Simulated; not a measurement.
# Cs on Ni(111): change of the work function

Aim: the work function of Ni(111) at several coverages of Cs (fcc site), and the dipole that each adsorbate carries.

Program: an electronic-structure code. Level of theory: plane-wave DFT, PBE, built-in PAW. Results are calculated unless marked as measured.

**1. The starting structure**

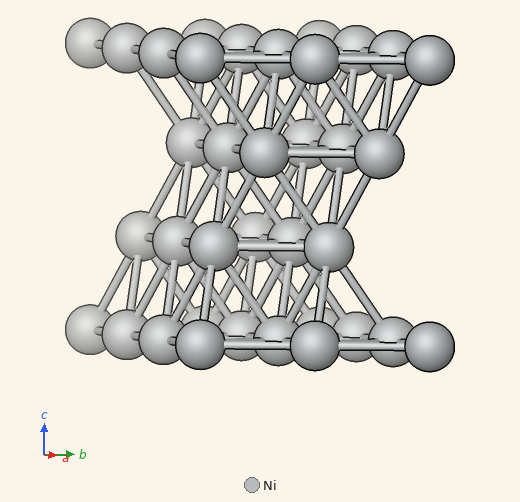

Start, viewed from the side, with the c axis up; nickel light grey. 3×2×1 cells are drawn. Some periodic images of atoms are drawn too.

The cell holds 4 atoms: 4 Ni. Cell: a = 2.489 Å, b = 2.489 Å, c = 24.097 Å, α = 90.0°, β = 90.0°, γ = 60.0°. Vacuum lies along c.

**2. The clean slab**

The bare slab comes first, as the zero from which every change is counted. The two lowest layers are held at bulk places and the upper ones relax. The dipole correction removes the false field that a one-sided slab makes across the periodic vacuum, so each face gets a flat vacuum level of its own.

The input, input.yaml:

```yaml
crystal:
  lattice:
    - [2.4890158698, 0.0, 0.0]
    - [1.2445079349, 2.1555509736, 0.0]
    - [0.0, 0.0, 24.0968188426]
  atoms:
    - { symbol: Ni, position: [0.0, 0.0, 0.3734932839], spin: 0.7 }
    - { symbol: Ni, position: [0.3333333333, 0.3333333333, 0.4578310946], spin: 0.7 }
    - { symbol: Ni, position: [0.6666666667, 0.6666666667, 0.5421689054], spin: 0.7 }
    - { symbol: Ni, position: [0.0, 0.0, 0.6265067161], spin: 0.7 }
magnetization:
  spin_polarized: true
kpoints:
  mp_grid: { grid: [12, 12, 1] }
hamiltonian:
  xc: pbe
scf:
  occupations: { method: fermi_dirac, width: 0.1 }
  convergence: { dr2_threshold: 1.0e-08 }
efield:
  axis: 3
  dipole_correction: true
  ramp_position: 0.97
  ramp_width: 0.06
relax:
  f_tol: 0.02
  max_steps: 60
  constraints: [{ sites: [0, 1] }]
output:
  write_potential: true
  write_density: true
  volumetric_format: npy
```

Started as:

```bash
$ dft run input.yaml --threads 4 --pin off --max-ram 16384MiB --backend cpu --events-out ev --progress --plain --runs-dir out
```

Numbers of over 12 decimals in the logs are rounded to 6 here.

Output:

```text
Engine: dft, aarch64-unknown-linux-gnu
Pseudopotentials: kind: paw
Pseudopotential: Ni, paw, valence charge 18, recommended cutoff 420 eV (normal), Ni.paw
Functional definition: PBE
  parameter kappa = 0.804
  parameter beta = 0.066725
  exchange = pbe_x(kappa = kappa, mu = beta*pi^2/3)
  correlation = pbe_c(beta = beta)
Crystal: 4 atoms, lattice volume = 129.284 Å³
Basis set: ecut = 420 eV, 2439 PW (Γ), exchange–correlation on 36×36×324 points (8 copies of the dense FFT grid, shifted against one another)
Bands: 45, of which v1, the nominal top of the filled ones, is band 36 counted from 1 (35 counted from 0)
Symmetry: 6 space group operations
k-points: 19 of 144 (time reversal used)
Non-local potential: Ni, projectors of the file, l = 0: 3, l = 1: 2, l = 2: 3, l = 3: 1
PAW form: soft (Blöchl's): semilocal exchange-correlation on the pseudo side does not see the compensation charge
PAW one-centre angular grid: Ni, 590 points (default); XC on 64 Gauss nodes
Initial density: superposition of atomic densities (neutral atoms: chi_scale 0, normalization atom)
Starting moments: Σ|m| = 2.8 μB on 4 of 4 sites
Initial wavefunctions: pseudopotential atomic-orbital guess
Functional: x = pbe(κ = 0.804, μ = 0.219515), c = pbe(β = 0.066725)
SCF iter   1: F=—  HF=-23353.905145 eV  |F-HF|=—  |Δ(HF+E_count)|=         —  Δρ=2.86e-2 (↑1.12e-2 ↓2.86e-2)  dr2=2.62e0  dr2_m=2.76e-1  M=2.997 μB ∫|m|=3.146 μB  β_m=1.00  ethr=3.10e-3  p=0.000 e·Å  D=3.58e-13 V/Å  ΔV_dip=-0.00 eV  dr2_dipole=4.80e-7  V_vac-E_F(+/−)=7.25/7.25 eV  ⟨swp⟩=10.9  Hψ=8806  notcnv=0  defer=16
Mixer restart at iter 1: flushing history
efield: sawtooth ramp at fractional position 0.9700 (set: `efield.ramp_position`, or a place that a band, a saddle search or an elastic batch's reference lends), width 0.0600; the density the first Hamiltonian is built on has a dipole p = 0.000 e·Å; the dipole correction subtracts the counter field D = 3.58e-13 V/Å, which shifts the + side's vacuum level by -0.00 eV against the − side's; the planar-averaged density in the ramp window peaks in size at 7.6e-6 e/Å³
preconditioner: auto → LDOS  [metal: Δε(μ)=0.005 eV  Ē_g=7.174 eV  σ=0.100 eV  W_gap=0.01  n_scr=18 (ndim 8)  ℏωp=20.7 eV  f_vac=0.604  D(μ)=7.90/eV (n_scr^D=102)]
spin=Collinear: LDOS preconditioning applied to the charge; magnetization (m = ρ↑ − ρ↓) channel mixes plain (no charge-response kernel on spin).
SCF iter   2: F=—  HF=-23354.537091 eV  |F-HF|=—  |Δ(HF+E_count)|=   6.32e-1  Δρ=1.21e-2 (↑1.21e-2 ↓9.37e-3)  dr2=4.70e-1  dr2_m=6.08e-3  M=2.950 μB ∫|m|=3.239 μB  β_m=0.32  ethr=3.10e-3  p=-0.000 e·Å  D=-1.18e-5 V/Å  ΔV_dip=0.00 eV  dr2_dipole=1.68e-7  V_vac-E_F(+/−)=6.45/6.45 eV  ⟨swp⟩=2.3  Hψ=2954  notcnv=0  defer=39
density mixer auto → msr1: a metal under ldos (density of states about μ 3.85 of a free-electron gas's, 18 screened modes)
SCF iter   3: F=—  HF=-23355.900691 eV  |F-HF|=—  |Δ(HF+E_count)|=    1.36e0  Δρ=6.31e-3 (↑6.31e-3 ↓4.98e-3)  dr2=1.22e-1  dr2_m=5.55e-3  M=2.942 μB ∫|m|=3.263 μB  β_m=0.52  ethr=6.53e-4  p=-0.000 e·Å  D=-2.13e-7 V/Å  ΔV_dip=0.00 eV  dr2_dipole=6.03e-9  V_vac-E_F(+/−)=6.01/6.01 eV  ⟨swp⟩=3.0  Hψ=2841  notcnv=0  defer=40
SCF iter   4: F=—  HF=-23357.393574 eV  |F-HF|=—  |Δ(HF+E_count)|=         —  Δρ=6.98e-3 (↑4.12e-3 ↓6.98e-3)  dr2=1.03e-1  dr2_m=3.75e-3  M=2.826 μB ∫|m|=3.215 μB  β_m=0.52  ethr=1.70e-4  p=-0.000 e·Å  D=-2.46e-6 V/Å  ΔV_dip=0.00 eV  dr2_dipole=3.15e-9  V_vac-E_F(+/−)=5.44/5.44 eV  ⟨swp⟩=3.7  Hψ=3872  notcnv=0  defer=38
SCF iter   5: F=—  HF=-23357.642354 eV  |F-HF|=—  |Δ(HF+E_count)|=   2.49e-1  Δρ=4.88e-3 (↑1.50e-3 ↓4.88e-3)  dr2=3.19e-2  dr2_m=5.57e-3  M=2.736 μB ∫|m|=3.135 μB  β_m=0.76  ethr=1.43e-4  p=0.000 e·Å  D=1.02e-6 V/Å  ΔV_dip=-0.00 eV  dr2_dipole=4.32e-9  V_vac-E_F(+/−)=5.26/5.26 eV  ⟨swp⟩=2.4  Hψ=2763  notcnv=0  defer=40
SCF iter   6: F=—  HF=-23357.693928 eV  |F-HF|=—  |Δ(HF+E_count)|=   5.16e-2  Δρ=2.88e-3 (↑1.47e-3 ↓2.88e-3)  dr2=1.26e-2  dr2_m=1.52e-3  M=2.669 μB ∫|m|=3.070 μB  β_m=0.86  ethr=4.44e-5  p=-0.000 e·Å  D=-5.89e-6 V/Å  ΔV_dip=0.00 eV  dr2_dipole=2.14e-8  V_vac-E_F(+/−)=5.15/5.15 eV  ⟨swp⟩=2.2  Hψ=2708  notcnv=0  defer=40
SCF iter   7: F=—  HF=-23357.694448 eV  |F-HF|=—  |Δ(HF+E_count)|=   5.20e-4  Δρ=2.31e-3 (↑1.35e-3 ↓2.31e-3)  dr2=9.68e-3  dr2_m=5.46e-4  M=2.662 μB ∫|m|=3.065 μB  β_m=0.72  ethr=1.75e-5  p=0.000 e·Å  D=1.37e-5 V/Å  ΔV_dip=-0.00 eV  dr2_dipole=5.06e-8  V_vac-E_F(+/−)=5.06/5.06 eV  ⟨swp⟩=2.7  Hψ=3609  notcnv=0  defer=46
SCF iter   8: F=—  HF=-23357.693229 eV  |F-HF|=—  |Δ(HF+E_count)|=   1.22e-3  Δρ=4.06e-4 (↑1.85e-4 ↓4.06e-4)  dr2=3.64e-4  dr2_m=1.71e-5  M=2.660 μB ∫|m|=3.064 μB  β_m=0.68  ethr=1.34e-5  p=-0.000 e·Å  D=-3.62e-6 V/Å  ΔV_dip=0.00 eV  dr2_dipole=1.02e-8  V_vac-E_F(+/−)=5.09/5.09 eV  ⟨swp⟩=2.0  Hψ=2577  notcnv=0  defer=48
SCF iter   9: F=—  HF=-23357.693190 eV  |F-HF|=—  |Δ(HF+E_count)|=   3.90e-5  Δρ=1.79e-4 (↑7.00e-5 ↓1.79e-4)  dr2=3.02e-5  dr2_m=1.70e-5  M=2.661 μB ∫|m|=3.067 μB  β_m=0.69  ethr=5.05e-7  p=0.000 e·Å  D=3.89e-6 V/Å  ΔV_dip=-0.00 eV  dr2_dipole=1.53e-8  V_vac-E_F(+/−)=5.09/5.09 eV  ⟨swp⟩=3.2  Hψ=3585  notcnv=0  defer=48
SCF iter  10: F=—  HF=-23357.693186 eV  |F-HF|=—  |Δ(HF+E_count)|=   3.73e-6  Δρ=5.06e-5 (↑4.29e-5 ↓5.06e-5)  dr2=1.84e-6  dr2_m=2.32e-6  M=2.661 μB ∫|m|=3.067 μB  β_m=0.80  ethr=4.19e-8  p=-0.000 e·Å  D=-3.67e-6 V/Å  ΔV_dip=0.00 eV  dr2_dipole=5.53e-9  V_vac-E_F(+/−)=5.08/5.08 eV  ⟨swp⟩=2.1  Hψ=2621  notcnv=0  defer=48
SCF iter  11: F=—  HF=-23357.693187 eV  |F-HF|=—  |Δ(HF+E_count)|=   9.70e-7  Δρ=2.05e-5 (↑1.28e-5 ↓2.05e-5)  dr2=6.07e-7  dr2_m=1.91e-7  M=2.661 μB ∫|m|=3.067 μB  β_m=0.87  ethr=2.55e-9  p=0.000 e·Å  D=7.88e-6 V/Å  ΔV_dip=-0.00 eV  dr2_dipole=2.87e-8  V_vac-E_F(+/−)=5.08/5.08 eV  ⟨swp⟩=2.1  Hψ=2535  notcnv=0  defer=48
SCF iter  12: F=—  HF=-23357.693187 eV  |F-HF|=—  |Δ(HF+E_count)|=   2.51e-7  Δρ=1.80e-5 (↑1.51e-5 ↓1.80e-5)  dr2=9.33e-7  dr2_m=1.72e-8  M=2.661 μB ∫|m|=3.067 μB  β_m=0.65  ethr=8.43e-10  p=-0.000 e·Å  D=-1.24e-5 V/Å  ΔV_dip=0.00 eV  dr2_dipole=7.47e-8  V_vac-E_F(+/−)=5.08/5.08 eV  ⟨swp⟩=2.5  Hψ=3401  notcnv=0  defer=48
SCF iter  13: F=—  HF=-23357.693187 eV  |F-HF|=—  |Δ(HF+E_count)|=   2.13e-7  Δρ=3.08e-6 (↑2.15e-6 ↓3.08e-6)  dr2=3.91e-8  dr2_m=2.54e-9  M=2.661 μB ∫|m|=3.067 μB  β_m=0.82  ethr=8.43e-10  p=-0.000 e·Å  D=-2.09e-6 V/Å  ΔV_dip=0.00 eV  dr2_dipole=9.96e-9  V_vac-E_F(+/−)=5.08/5.08 eV  ⟨swp⟩=2.1  Hψ=2507  notcnv=0  defer=48
[...]
density mixer auto → msr1: a metal under ldos (density of states about μ 3.54 of a free-electron gas's, 18 screened modes)
SCF iter   3: F=—  HF=-23357.695252 eV  |F-HF|=—  |Δ(HF+E_count)|=   3.47e-6  Δρ=3.61e-4 (↑3.61e-4 ↓2.26e-4)  dr2=1.98e-4  dr2_m=3.76e-5  M=2.664 μB ∫|m|=3.069 μB  β_m=0.44  ethr=1.15e-6  p=0.001 e·Å  D=1.05e-3 V/Å  ΔV_dip=-0.03 eV  dr2_dipole=3.96e-5  V_vac-E_F(+/−)=5.05/5.08 eV  ⟨swp⟩=1.8  Hψ=2163  notcnv=0  defer=48
SCF iter   4: F=—  HF=-23357.695307 eV  |F-HF|=—  |Δ(HF+E_count)|=   5.46e-5  Δρ=1.71e-4 (↑1.71e-4 ↓1.57e-4)  dr2=3.30e-5  dr2_m=2.06e-5  M=2.663 μB ∫|m|=3.067 μB  β_m=0.46  ethr=2.74e-7  p=0.001 e·Å  D=8.26e-4 V/Å  ΔV_dip=-0.02 eV  dr2_dipole=2.43e-8  V_vac-E_F(+/−)=5.06/5.08 eV  ⟨swp⟩=1.5  Hψ=1921  notcnv=0  defer=48
SCF iter   5: F=—  HF=-23357.695322 eV  |F-HF|=—  |Δ(HF+E_count)|=   1.50e-5  Δρ=7.39e-5 (↑5.22e-5 ↓7.39e-5)  dr2=5.11e-6  dr2_m=4.02e-6  M=2.662 μB ∫|m|=3.067 μB  β_m=0.61  ethr=4.58e-8  p=0.000 e·Å  D=6.00e-4 V/Å  ΔV_dip=-0.01 eV  dr2_dipole=8.35e-7  V_vac-E_F(+/−)=5.07/5.08 eV  ⟨swp⟩=2.1  Hψ=2952  notcnv=0  defer=48
SCF iter   6: F=—  HF=-23357.695328 eV  |F-HF|=—  |Δ(HF+E_count)|=   6.07e-6  Δρ=4.54e-5 (↑4.33e-5 ↓4.54e-5)  dr2=5.56e-6  dr2_m=7.72e-7  M=2.661 μB ∫|m|=3.066 μB  β_m=0.57  ethr=7.10e-9  p=0.000 e·Å  D=4.49e-4 V/Å  ΔV_dip=-0.01 eV  dr2_dipole=1.56e-7  V_vac-E_F(+/−)=5.07/5.08 eV  ⟨swp⟩=3.1  Hψ=3518  notcnv=0  defer=48
SCF iter   7: F=—  HF=-23357.695328 eV  |F-HF|=—  |Δ(HF+E_count)|=   4.70e-7  Δρ=2.52e-5 (↑2.52e-5 ↓1.49e-5)  dr2=2.59e-6  dr2_m=2.45e-7  M=2.661 μB ∫|m|=3.065 μB  β_m=0.52  ethr=7.10e-9  p=0.000 e·Å  D=3.65e-4 V/Å  ΔV_dip=-0.01 eV  dr2_dipole=9.20e-7  V_vac-E_F(+/−)=5.07/5.08 eV  ⟨swp⟩=2.1  Hψ=2796  notcnv=0  defer=48
SCF iter   8: F=—  HF=-23357.695328 eV  |F-HF|=—  |Δ(HF+E_count)|=   1.08e-7  Δρ=1.02e-5 (↑9.82e-6 ↓1.02e-5)  dr2=4.18e-8  dr2_m=1.01e-7  M=2.661 μB ∫|m|=3.065 μB  β_m=0.69  ethr=3.59e-9  p=0.000 e·Å  D=3.80e-4 V/Å  ΔV_dip=-0.01 eV  dr2_dipole=2.27e-9  V_vac-E_F(+/−)=5.07/5.08 eV  ⟨swp⟩=2.4  Hψ=2355  notcnv=0  defer=48
SCF iter   9: F=—  HF=-23357.695329 eV  |F-HF|=—  |Δ(HF+E_count)|=   1.88e-7  Δρ=4.90e-6 (↑4.07e-6 ↓4.90e-6)  dr2=1.37e-7  dr2_m=1.16e-8  M=2.660 μB ∫|m|=3.065 μB  β_m=0.62  ethr=5.81e-11  p=0.000 e·Å  D=3.76e-4 V/Å  ΔV_dip=-0.01 eV  dr2_dipole=2.33e-9  V_vac-E_F(+/−)=5.07/5.08 eV  ⟨swp⟩=3.1  Hψ=3695  notcnv=0  defer=48
SCF iter  10: F=—  HF=-23357.695329 eV  |F-HF|=—  |Δ(HF+E_count)|=   1.76e-9  Δρ=2.50e-6 (↑2.50e-6 ↓2.27e-6)  dr2=2.53e-8  dr2_m=3.14e-9  M=2.660 μB ∫|m|=3.065 μB  β_m=0.56  ethr=5.81e-11  p=0.000 e·Å  D=3.70e-4 V/Å  ΔV_dip=-0.01 eV  dr2_dipole=7.75e-9  V_vac-E_F(+/−)=5.07/5.08 eV  ⟨swp⟩=2.3  Hψ=3262  notcnv=0  defer=48
SCF iter  11: F=—  HF=-23357.695329 eV  |F-HF|=—  |Δ(HF+E_count)|=   3.96e-9  Δρ=1.37e-6 (↑1.37e-6 ↓1.25e-6)  dr2=3.07e-9  dr2_m=1.07e-9  M=2.660 μB ∫|m|=3.065 μB  β_m=0.56  ethr=3.52e-11  p=0.000 e·Å  D=3.74e-4 V/Å  ΔV_dip=-0.01 eV  dr2_dipole=4.12e-10  V_vac-E_F(+/−)=5.07/5.08 eV  ⟨swp⟩=2.0  Hψ=2494  notcnv=0  defer=48
SCF iter  12: F=—  HF=-23357.695329 eV  |F-HF|=—  |Δ(HF+E_count)|=  3.27e-11  Δρ=9.58e-7 (↑9.58e-7 ↓4.74e-7)  dr2=1.33e-9  dr2_m=5.63e-10  M=2.660 μB ∫|m|=3.065 μB  β_m=0.78  ethr=4.27e-12  p=0.000 e·Å  D=3.75e-4 V/Å  ΔV_dip=-0.01 eV  dr2_dipole=6.93e-11  V_vac-E_F(+/−)=5.07/5.08 eV  ⟨swp⟩=2.1  Hψ=2475  notcnv=0  defer=48
SCF iter  13: F=—  HF=-23357.695329 eV  |F-HF|=—  |Δ(HF+E_count)|=   1.54e-9  Δρ=2.68e-6 (↑4.01e-7 ↓2.68e-6)  dr2=1.69e-8  dr2_m=1.71e-9  M=2.660 μB ∫|m|=3.065 μB  β_m=0.89  ethr=1.84e-12  p=0.000 e·Å  D=3.77e-4 V/Å  ΔV_dip=-0.01 eV  dr2_dipole=1.12e-11  V_vac-E_F(+/−)=5.07/5.08 eV  ⟨swp⟩=2.0  Hψ=2430  notcnv=0  defer=48
SCF iter  14: F=-23357.695329 eV  HF=-23357.695329 eV  |F-HF|=3.15e-9  |Δ(HF+E_count)|=  7.89e-10  Δρ=9.53e-7 (↑4.16e-7 ↓9.53e-7)  dr2=3.21e-9  dr2_m=1.09e-10  M=2.660 μB ∫|m|=3.065 μB  ethr=1.84e-12  p=0.000 e·Å  D=3.78e-4 V/Å  ΔV_dip=-0.01 eV  dr2_dipole=6.19e-10  V_vac-E_F(+/−)=5.07/5.08 eV  ⟨swp⟩=6.3  Hψ=10600  notcnv=0
SCF 3 converged in 14 iterations: F = -23357.695329 eV  dr2 = 3.21e-9
relax step   3: F+E_penalty+E_count = -23357.69532856 eV  Δ(F+E_penalty+E_count) = -7.170e-4 eV  max|allowed force component| = 2.492e-3 eV/Å  Δτ_max = 0.0193 Å  (14 SCF iters, accepted)
NSCF: frozen V_eff on 19 k-points
the band table was solved once a step of the walk had ended and its energy, with any forces and stress, was formed, with the checks that follow a solve (9208 applications of the Hamiltonian). They found nothing against the state; the energy, forces and stress were not computed again (output.eigenvalues in the input reference)
WARN: The output density's exchange-correlation potential varies sharply where the density is thin. Do not read a vacuum level from v_tot or v_xc, or from such a field of the output density. On a cell that repeats whose density bears no net charge and no dipole along the vacuum's axis use v_es (v_loc + v_h of the components); under efield.dipole_correction with no amplitude use v_es + v_field, which holds any externa [...]
SCF converged after 14 iterations
Magnetization: 2.6604 μB (37.3302 up, 34.6698 down)
Absolute magnetization: 3.0681 μB (∫|ρ↑−ρ↓|, with the PAW one-centre terms)
Spin contamination: 0.0397 ħ² per cell (⟨S²⟩ above its minimum at these occupations)
Per-site moments (μB) at R_I (Å): [(0.697093, 1.026719), (0.715500, 1.024444), (0.716982, 1.017614), (0.700574, 1.017614)]
Free energy (F): -23357.695329 eV
Harris-Foulkes:  -23357.695329 eV  (|F-HF|=3.15e-9)
Internal energy: -23357.459514 eV  (E = F + TS)
E sigma→0 (E₀):  -23357.577421 eV
Entropy (-TS):   -0.235815 eV (-58.954 meV/atom)
Fermi energy:    2.806611 eV
Dipole field:    D = 0.000420 V/Å  (p = 0.000300 e·Å, saw-weighted, corrected)
Work function:   Φ+ = 5.0720 eV   Φ− = 5.0821 eV
Levels:          The Fermi level and band energies are counted from a zero that moves with the ramp; work functions are not
--- Per-component energies (eV) ---
  E_band       = -2233.047890
  E_kinetic    = 1126.070206
  E_local      = -172553.846970  (includes V_loc(G=0)·N_el)
  E_nonlocal   = 2547.333296
  E_hartree    = 84594.354199
  E_xc         = -336.334423
  E_vxc        = -433.429848  (∫ρ·V_xc dr)
  E_paw        = -6522.740071  (= ΣΔE_a)
  E_vpaw       = -2107.890488  (= ΣTr[D̂ρ^β])
  E_aug_tail   = 0.002094  (compensation charges beyond the density's cutoff)
  E_efield     = 0.000000  (sawtooth field / dipole correction)
  E_vefield    = 0.000307  (∫n·V_field dr)
  E_ewald      = 67787.702154
  E_smearing   = -0.235815  (= −TS)
  E_closure    = -0.000000  (closes the sum)
  Σ components = -23357.695329   (vs F -23357.695329, Δ=0.00e0)
--- Forces (eV/Å), atoms counted from 1 ---
  atom   1  Ni    -0.00000000    -0.00000000     0.14360102
  atom   2  Ni    -0.00000000     0.00000000    -0.14452175
  atom   3  Ni     0.00000000    -0.00000000    -0.00158484
  atom   4  Ni     0.00000000     0.00000000     0.00249224
  max |Σ_I F_I| component: 1.33e-5 eV/Å
--- Band table (eV; the first three rows and the last of 38) ---
  k-point 0 ↑: bands = [... 32 lower, 1.4980, 1.6464, 1.6464, 2.0208, 2.0208, 2.1301, 2.1788, 2.1788, ... 5 higher]
  k-point 1 ↑: bands = [... 32 lower, 1.4402, 1.5080, 1.6627, 1.6938, 1.8504, 2.0182, 2.1827, 2.7997, ... 5 higher]
  k-point 2 ↑: bands = [... 32 lower, 1.2167, 1.3936, 1.5035, 1.6730, 2.0108, 2.1822, 2.1914, 3.6577, ... 5 higher]
  k-point 18 ↓: bands = [... 32 lower, 2.7441, 2.8850, 2.8850, 2.8927, 7.8453, 8.0826, 8.0958, 8.8517, ... 5 higher]
--- Relaxed structure (3 steps of the walk, 3 accepted, 0 SCFs on fresh bases) ---
  F+E_penalty+E_count = -23357.69532856 eV   max|allowed force component| = 2.492e-3 eV/Å
  atoms:
    - { symbol: Ni, position: [0.0, 0.0, 0.373493] }
    - { symbol: Ni, position: [0.333333, 0.333333, 0.4578310946] }
    - { symbol: Ni, position: [0.666667, 0.666667, 0.541888] }
    - { symbol: Ni, position: [0, 0.0, 0.625102] }
```

The job ended after 34 s (4 threads of Arm Neoverse V1, shared host; peak memory 0.54 GiB; 2.1 min of CPU time).

The steps of the relaxation:

```tsv
step	energy less that of the first step (eV)	largest force component (eV/Å)
1	0.0000	0.1468
2	-0.0014	0.0868
3	-0.0021	0.0025
```

Forces are held to the 6 operations that the run works with; a distortion that breaks them can't arise in this run.

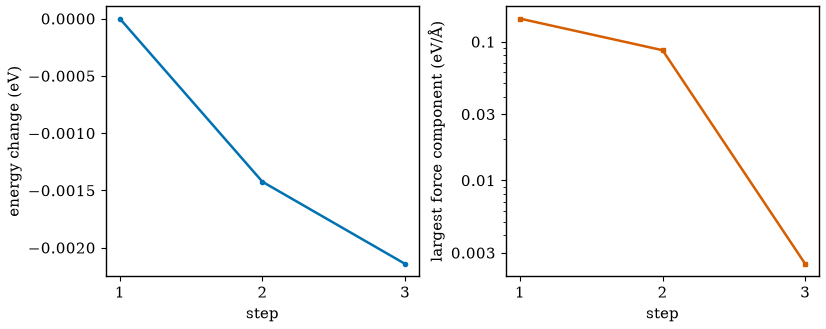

Energy and largest force along the relaxation.

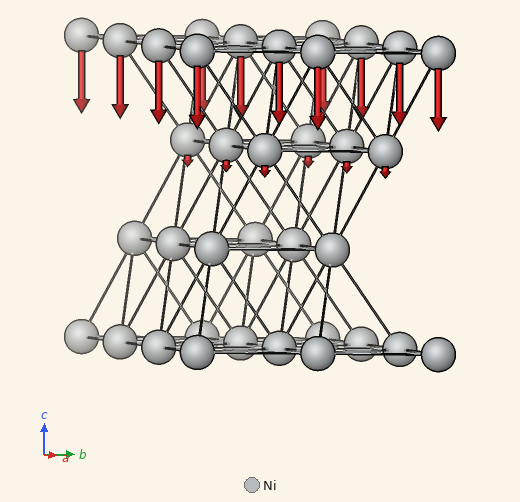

Displacements in the relaxation, exaggerated; the longest in the cell stands for 0.03 Å. 3×2×1 cells are drawn. Some periodic images of atoms are drawn too.

The atoms that moved most (Å):

```tsv
atom	dx	dy	dz	length
Ni4	0.000	0.000	-0.034	0.034
Ni3	0.000	0.000	-0.007	0.007
```

Final coordinates:

```xyz
4
Lattice="2.4890 0.0000 0.0000 1.2445 2.1556 0.0000 0.0000 0.0000 24.0968" Properties=species:S:1:pos:R:3
Ni    0.0000    0.0000    9.0000
Ni    1.2445    0.7185   11.0323
Ni    2.4890    1.4370   13.0578
Ni    0.0000    0.0000   15.0630
```

This step gave:

| Item | Value |
| --- | --- |
| energy at zero smearing | -23357.5774 eV |
| total moment | 2.660 μB |
| site moments | 0.6971, 0.7155, 0.7170, 0.7006 μB |
| work function, upper face | 5.072 eV |
| dipole along the normal | 3.00e-4 e·Å |

Running mean over 2.032 Å of the planar mean; the ramp of the sawtooth is left out. Electron's electrostatic potential energy less the Fermi level against z:

```tsv
z (Å)	electron's electrostatic potential energy less the Fermi level (eV)
4	5.08
6	5.03
8	-3.19
10	-10.3
12	-10.5
14	-10.6
16	-3.97
18	5.01
20	5.07
```

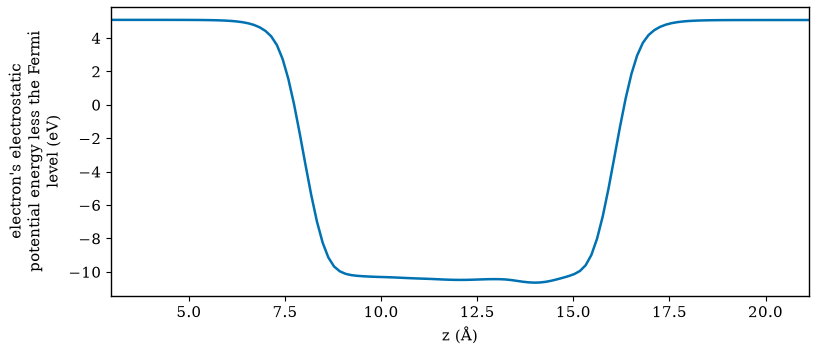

Electron's electrostatic potential energy less the Fermi level against z.

[end of part 1 of 4]

[Logs are printed without paths, hosts, clocks, repeated set-up lines and the standing remarks that a program may print on its own settings, such as how far it seeks lower states.]

[Hosts, paths, dates, database ids (printed as entryN), source tags and the programs' standing remarks are cut or masked in the printed files.]

[Maps of the electrostatic potential energy from the program leave out the sawtooth potential of an applied field or a dipole correction, so their vacuum need not be flat; planar profiles and work functions include it.]
